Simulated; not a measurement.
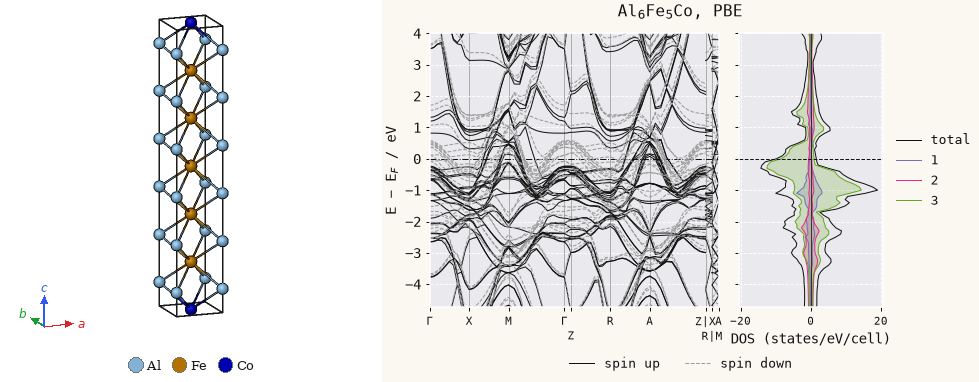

Band structure and density of states, beside the structure. Energies are counted from the Fermi level. The partial curves are projected on Löwdin-orthogonalised atomic shells. Spin-down states are drawn negative.

Structure: Al6Fe5Co, space group P4/mmm (No. 123), 12 atoms in the cell.

DFT PBE, scalar-relativistic, plane waves, PAW, spin-polarised, 14×14×4 k mesh, 420 eV cutoff, Gaussian smearing of 0.1 eV.

The numbered curves are projections. Which is which? The candidates: Al 3p, Co 3d, Fe 3d.

1 is Co 3d; 2 is Al 3p; 3 is Fe 3d.

Metal, semiconductor or insulator?

A metal: bands cross the Fermi level along this path.

The structure is an invented one, so it need not be a known or stable phase.

The run behind this (12 atoms in its input, 3 SCF iterations) needed 6.7 min of wall time on one thread of Arm Neoverse V2, with a peak memory of 1.8 GiB. The host was shared with other jobs. The program was a development build.
